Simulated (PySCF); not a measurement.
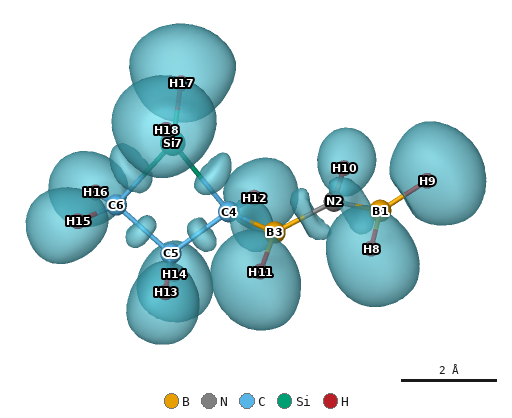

C₃H₁₁B₂NSi (SMILES BNB[C@H]1CC[SiH2]1). Isosurface of the electron localisation function at 0.85 (cyan), seen at a tilt. Only the valence region is drawn (cores and ρ < 0.01 e/Å³ removed).

Geometry: GFN2-xTB.

Method: CAM-B3LYP/def2-SVPD, SCF density, gas phase in PySCF 2.14.0.

```xyz
18

B     3.4572   -0.5023    0.0300
N     2.1795   -0.3893   -0.5351
B     0.9136   -0.5705    0.0889
C    -0.3887   -0.3156   -0.7211
C    -1.7493   -0.7818   -0.1536
C    -2.5471    0.5398   -0.1817
Si   -0.9828    1.5225   -0.6581
H     3.5555   -0.7814    1.1614
H     4.4037   -0.3169   -0.6384
H     2.1431   -0.1441   -1.5171
H     0.8921   -0.8563    1.2252
H    -0.2912   -0.6106   -1.7690
H    -1.6409   -1.1558    0.8634
H    -2.2070   -1.5691   -0.7525
H    -3.0174    0.7837    0.7686
H    -3.3333    0.5347   -0.9347
H    -0.9834    2.2422   -1.9371
H    -0.4122    2.3773    0.3845
```

Identify the bonds, lone pairs and shells in this picture.

The surface consists of one region between bonded B–C atoms (shared pairs), two regions between bonded B–N atoms (shared pairs), two regions between bonded C–C atoms (shared pairs), two regions between bonded C–Si atoms (shared pairs) and eleven regions around hydrogen nuclei.

Values along some short contacts:
B–N (1.40 Å): the ELF peaks at about 0.95 between the atoms, as expected for a polar covalent bond. C–C (1.54 Å): the ELF peaks at about 0.95 between the atoms (a shared electron pair).

Timing: the TDDFT CAM-B3LYP/def2-SVPD run behind this (18 atoms in its input) needed 1.7 min on one thread of Arm Neoverse N1, with a peak memory of 1 GiB. The host was shared with other jobs, which can slow a run.
